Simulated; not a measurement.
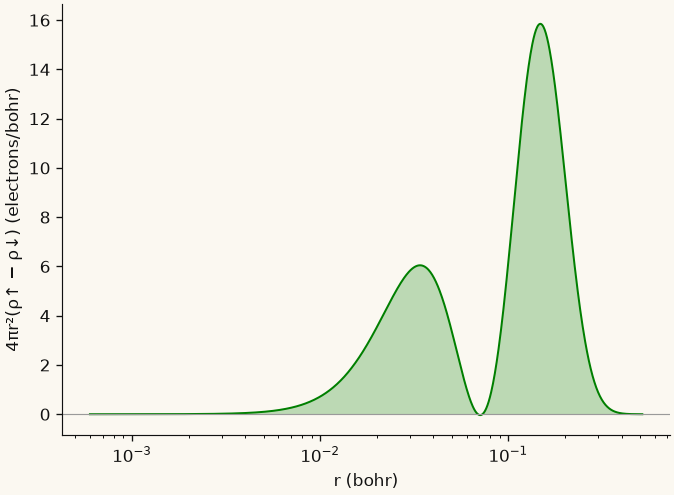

The polonium ion Po⁶⁸⁺ in the configuration [Ne] 3s2 3p4 (high spin). Method: scalar-relativistic Kohn-Sham, SCAN, spin-polarised, spherical densities, finite nucleus; computed with the in-house radial solver.

The plot shows the radial spin density.

Question: Describe it and give its main numbers.

Answer: The curve integrates to 2 unpaired electrons, held by 3p (+2). Its largest value, 15.8 electrons/bohr, lies near r = 0.15 bohr. Regions of the opposite sign are negligible.

Run time: the run behind this needed 0.11 s on one thread (processor not recorded).
